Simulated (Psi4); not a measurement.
Run report: SnS, energy and gradient calculation

System: SnS.
Method: PBE/def2-TZVPP, RKS, core potentials def2 (Psi4 1.11).

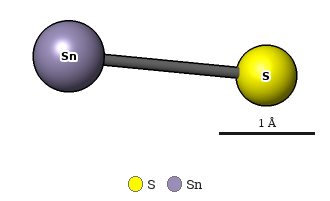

*The structure as given in the input (ball-and-stick view, seen at a tilt). Sticks mark near contacts.*

Input file (calc.in)
```
memory 1.6 GB

molecule molecule1 {
  S      0.000000     0.000000     0.000000
  Sn     0.000000     0.000000     2.209026
  symmetry c1
}

set {
  basis def2-TZVPP
  scf_type df
  guess sadno
}

result, w = gradient("pbe", return_wfn=True)
```

Machine: 1 thread of Intel Xeon (Granite Rapids), 16 GiB of memory available, shared host.

Launched with:
```bash
psi4 -n 1 calc.in calc.out
```

What the program printed
```
Psi4 1.11 release

gradient() will perform analytic gradient computation.

   => Loading Basis Set <=

    Name: DEF2-TZVPP
    Role: ORBITAL
    Keyword: BASIS

    !!!  WARNING: ECP capability is in beta. Please check occupations closely.  !!!

         ---------------------------------------------------------
                                   SCF
                              RKS Reference
                        1 Threads,   1525 MiB Core
         ---------------------------------------------------------

  ==> Geometry <==

    Molecular point group: c1
    Full point group: C_inf_v

    Geometry (in Angstrom), charge = 0, multiplicity = 1:

       Center              X                  Y                   Z               Mass
    ------------   -----------------  -----------------  -----------------  -----------------
         S            0.000000000000     0.000000000000    -1.743989129739    31.972071174400
         SN           0.000000000000     0.000000000000     0.465036870261   119.902201630000

  Running in c1 symmetry.

  Rotational constants: A = ************  B =      0.13686  C =      0.13686 [cm^-1]
  Rotational constants: A = ************  B =   4103.00293  C =   4103.00293 [MHz]
  Nuclear repulsion =   84.322401889267027

  Charge       = 0
  Multiplicity = 1
  Electrons    = 38
  Nalpha       = 19
  Nbeta        = 19

  ==> Algorithm <==

  SCF Algorithm Type is DF.
  DIIS enabled.
  MOM disabled.
  Fractional occupation disabled.
  Guess Type is SADNO.
  Energy threshold   = 1.00e-08
  Density threshold  = 1.00e-08
  Integral threshold = 1.00e-12

  ==> Primary Basis <==

  Basis Set: DEF2-TZVPP
    Blend: DEF2-TZVPP
    Number of shells: 30
    Number of basis functions: 92
    Number of Cartesian functions: 107
    Spherical Harmonics?: true
    Max angular momentum: 3

  Core potential: DEF2-TZVPP
    Number of shells: 4
    Number of ECP primitives: 18
    Number of ECP core electrons: 28
    Max angular momentum: 3

  ==> DFT Potential <==

   => LibXC <=

    Version 7.1.2

   => Composite Functional: PBE <=

    PBE GGA Exchange-Correlation Functional

    Deriv               =              1
    GGA                 =           TRUE
    Meta                =          FALSE

    Exchange Hybrid     =          FALSE
    MP2 Hybrid          =          FALSE

   => Exchange Functionals <=

    1.0000     XC_GGA_X_PBE

   => Correlation Functionals <=

    1.0000     XC_GGA_C_PBE

   => LibXC Density Thresholds  <==

    XC_GGA_C_PBE:  1.00E-12
    XC_GGA_X_PBE:  1.00E-15

   => Molecular Quadrature <=

    Radial Scheme          =       TREUTLER
    Pruning Scheme         =           NONE
    Nuclear Scheme         =       TREUTLER

    Blocking Scheme        =         OCTREE
    BS radius alpha        =              1
    Pruning alpha          =              1
    Radial Points          =             75
    Spherical Points       =            302
    Total Points           =          42765
    Total Blocks           =            413
    Max Points             =            255
    Max Functions          =             91
    Weights Tolerance      =       1.00E-15

   => Loading Basis Set <=

    Name: (DEF2-TZVPP AUX)
    Role: JKFIT
    Keyword: DF_BASIS_SCF

  ==> Integral Setup <==

  DFHelper Memory: AOs need 0.025 GiB; user supplied 1.027 GiB.
  SCF_SUBTYPE=INCORE selected. In-core MEM_DF algorithm will be used.
  Using in-core AOs.

  ==> MemDFJK: Density-Fitted J/K Matrices <==

    J tasked:                   Yes
    K tasked:                    No
    wK tasked:                   No
    Memory [MiB]:              1051
    Algorithm:                 Core
    Schwarz Cutoff:           1E-12
    Mask sparsity (%):       1.5359
    Fitting Condition:        1E-10

   => Auxiliary Basis Set <=

  Basis Set: (DEF2-TZVPP AUX)
    Blend: DEF2-UNIVERSAL-JKFIT
    Number of shells: 84
    Number of basis functions: 346
    Number of Cartesian functions: 464
    Spherical Harmonics?: true
    Max angular momentum: 5

  Cached 100.0% of DFT collocation blocks in 0.091 [GiB].

  Minimum eigenvalue in the overlap matrix is 3.8933756279E-03.
  Reciprocal condition number of the overlap matrix is 9.6758464808E-04.
    Using symmetric orthogonalization.

  ==> Pre-Iterations <==

 WARNING: Atomic UHF is not converging! Try casting from a smaller basis or call Rob at CCMST.
   -------------------------------------------------------
    Irrep   Nso     Nmo     Nalpha   Nbeta   Ndocc  Nsocc
   -------------------------------------------------------
     A         92      92      19      19      19       0
   -------------------------------------------------------
    Total      92      92      19      19      19       0
   -------------------------------------------------------

  ==> Iterations <==

                           Total Energy        Delta E     RMS |[F,P]|

   @DF-RKS iter   1:  -611.18512020750507   -6.11185e+02   1.47476e-02 ADIIS/DIIS
   @DF-RKS iter   2:  -608.42895175469903    2.75617e+00   2.22039e-02 ADIIS/DIIS
   @DF-RKS iter   3:  -611.83517776066856   -3.40623e+00   1.02780e-02 ADIIS/DIIS
   @DF-RKS iter   4:  -612.24155614585175   -4.06378e-01   5.19842e-03 ADIIS/DIIS
   @DF-RKS iter   5:  -612.37690143083216   -1.35345e-01   1.00725e-03 ADIIS/DIIS
   @DF-RKS iter   6:  -612.36747670446141    9.42473e-03   1.54477e-03 ADIIS/DIIS
   @DF-RKS iter   7:  -612.37987771463497   -1.24010e-02   7.60968e-04 ADIIS/DIIS
   @DF-RKS iter   8:  -612.38359413844012   -3.71642e-03   1.76167e-04 ADIIS/DIIS
   @DF-RKS iter   9:  -612.38376625136982   -1.72113e-04   1.01514e-05 DIIS
   @DF-RKS iter  10:  -612.38376670100422   -4.49634e-07   3.74019e-06 DIIS
   @DF-RKS iter  11:  -612.38376678898123   -8.79770e-08   4.90059e-07 DIIS
   @DF-RKS iter  12:  -612.38376678994359   -9.62359e-10   2.48880e-07 DIIS
   @DF-RKS iter  13:  -612.38376679026442   -3.20824e-10   4.06831e-08 DIIS
   @DF-RKS iter  14:  -612.38376679027499   -1.05729e-11   1.96513e-09 DIIS
  Energy and wave function converged.

  ==> Post-Iterations <==

   Electrons on quadrature grid:
      Ntotal   =   38.0000003537 ; deviation = 3.537e-07

    Orbital Energies [Eh]
    ---------------------

    Doubly Occupied:

       1A    -88.022469     2A     -7.648246     3A     -5.665640
       4A     -5.665640     5A     -5.665604     6A     -4.910950
       7A     -3.294179     8A     -3.294179     9A     -3.284159
      10A     -0.957147    11A     -0.957144    12A     -0.953509
      13A     -0.949491    14A     -0.949491    15A     -0.605942
      16A     -0.394623    17A     -0.234870    18A     -0.232561
      19A     -0.232561

    Virtual:

      20A     -0.115422    21A     -0.115422    22A     -0.009463
      23A      0.080369    24A      0.080369    25A      0.108532
      26A      0.120174    27A      0.137129    28A      0.137129
      29A      0.173665    30A      0.173665    31A      0.178894
      32A      0.289995    33A      0.289995    34A      0.336297
      35A      0.338750    36A      0.338752    37A      0.433126
      38A      0.434391    39A      0.434391    40A      0.644442
      41A      0.644442    42A      0.675010    43A      0.675010
      44A      0.698748    45A      0.698748    46A      0.707835
      47A      0.796664    48A      0.882585    49A      0.882585
      50A      0.921488    51A      1.030720    52A      1.030720
      53A      1.034771    54A      1.034771    55A      1.218219
      56A      1.410186    57A      1.410189    58A      1.479848
      59A      1.479848    60A      1.537596    61A      1.610892
      62A      1.610892    63A      1.648385    64A      1.648386
      65A      1.772382    66A      1.773184    67A      1.773184
      68A      1.958525    69A      1.958525    70A      2.160179
      71A      2.163393    72A      2.163393    73A      2.210431
      74A      2.210436    75A      2.302414    76A      2.302414
      77A      2.555486    78A      3.210420    79A      6.564768
      80A      6.564951    81A      6.643523    82A      6.643523
      83A      6.680376    84A      8.694928    85A      8.694928
      86A      8.979015    87A     18.208737    88A     35.890834
      89A     36.580032    90A     36.580032    91A     36.876553
      92A    113.366210

    Final Occupation by Irrep:
              A
    DOCC [    19 ]
    NA   [    19 ]
    NB   [    19 ]

  @DF-RKS Final Energy:  -612.38376679027499

   => Energetics <=

    Nuclear Repulsion Energy =             84.3224018892670273
    One-Electron Energy =               -1094.9482591166035945
    Two-Electron Energy =                 441.7940886031900618
    DFT Exchange-Correlation Energy =     -43.5519981661284774
    Empirical Dispersion Energy =           0.0000000000000000
    VV10 Nonlocal Energy =                  0.0000000000000000
    Total Energy =                       -612.3837667902749899

Computation Completed

Properties will be evaluated at   0.000000,   0.000000,   0.000000 [a0]

Properties computed using the SCF density matrix

 Multipole Moments:

 ------------------------------------------------------------------------------------
     Multipole            Electronic (a.u.)      Nuclear  (a.u.)        Total (a.u.)
 ------------------------------------------------------------------------------------

 L = 1.  Multiply by 2.5417464519 to convert [e a0] to [Debye]
 Dipole X            :          0.0000000            0.0000000            0.0000000
 Dipole Y            :          0.0000000            0.0000000            0.0000000
 Dipole Z            :         34.6175576          -33.3971580            1.2203996
 Magnitude           :                                                    1.2203996

 ------------------------------------------------------------------------------------

	total time  =          2 seconds =       0.03 minutes

         ------------------------------------------------------------
                                   SCF GRAD
         ------------------------------------------------------------

  ==> Geometry <==

    Molecular point group: c1
    Full point group: C_inf_v

    Geometry (in Angstrom), charge = 0, multiplicity = 1:

       Center              X                  Y                   Z               Mass
    ------------   -----------------  -----------------  -----------------  -----------------
         S            0.000000000000     0.000000000000    -1.743989129739    31.972071174400
         SN           0.000000000000     0.000000000000     0.465036870261   119.902201630000

  Nuclear repulsion =   84.322401889267027

  ==> Basis Set <==

  Basis Set: DEF2-TZVPP
    Blend: DEF2-TZVPP
    Number of shells: 30
    Number of basis functions: 92
    Number of Cartesian functions: 107
    Spherical Harmonics?: true
    Max angular momentum: 3

  Core potential: DEF2-TZVPP
    Number of shells: 4
    Number of ECP primitives: 18
    Number of ECP core electrons: 28
    Max angular momentum: 3

  ==> DFJKGrad: Density-Fitted SCF Gradients <==

    Gradient:                    1
    J tasked:                  Yes
    K tasked:                   No
    wK tasked:                  No
    Integrals threads:           1
    Memory [MiB]:             1144
    Schwarz Cutoff:          1E-12
    Fitting Condition:       1E-10

   => Auxiliary Basis Set <=

  Basis Set: (DEF2-TZVPP AUX)
    Blend: DEF2-UNIVERSAL-JKFIT
    Number of shells: 84
    Number of basis functions: 346
    Number of Cartesian functions: 464
    Spherical Harmonics?: true
    Max angular momentum: 5

  ==> DFT Potential <==

   => LibXC <=

    Version 7.1.2

   => Composite Functional: PBE <=

    PBE GGA Exchange-Correlation Functional

    Deriv               =              1
    GGA                 =           TRUE
    Meta                =          FALSE

    Exchange Hybrid     =          FALSE
    MP2 Hybrid          =          FALSE

   => Exchange Functionals <=

    1.0000     XC_GGA_X_PBE

   => Correlation Functionals <=

    1.0000     XC_GGA_C_PBE

   => LibXC Density Thresholds  <==

    XC_GGA_C_PBE:  1.00E-12
    XC_GGA_X_PBE:  1.00E-15

   => Molecular Quadrature <=

    Radial Scheme          =       TREUTLER
    Pruning Scheme         =           NONE
    Nuclear Scheme         =       TREUTLER

    Blocking Scheme        =         OCTREE
    BS radius alpha        =              1
    Pruning alpha          =              1
    Radial Points          =             75
    Spherical Points       =            302
    Total Points           =          42765
    Total Blocks           =            413
    Max Points             =            255
    Max Functions          =             91
    Weights Tolerance      =       1.00E-15

  -Total Gradient:
     Atom            X                  Y                   Z
    ------   -----------------  -----------------  -----------------
       1       -0.000000001178    -0.000000000738     0.009725873591
       2        0.000000001179     0.000000000739    -0.009708405612

	total time  =          1 seconds =       0.02 minutes

    Psi4 run time: 0:00:02.60
```

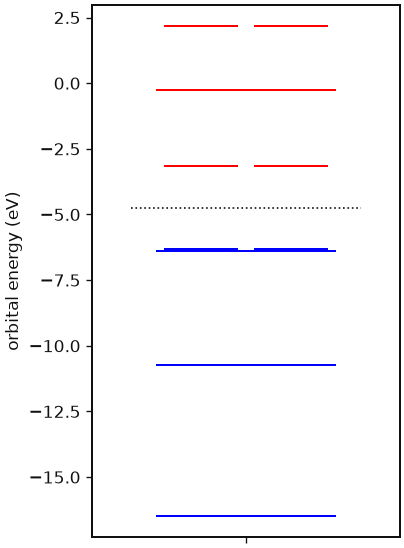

*Orbital energies near the frontier; the dotted line parts filled from empty levels, and levels within 0.02 eV of each other stand side by side.*

Highest filled −6.33 eV, lowest empty −3.14 eV, 3.19 eV apart.

Summary

| quantity | value |
| --- | --- |
| outcome | converged |
| total energy | −612.383767 hartree |
| basis functions | 92 |
| largest force | 0.500 eV/Å |
| HOMO | −6.33 eV |
| LUMO | −3.14 eV |
| dipole moment | 3.10 D |
| wall time | 3.6 s |
| peak memory | 0.33 GiB |
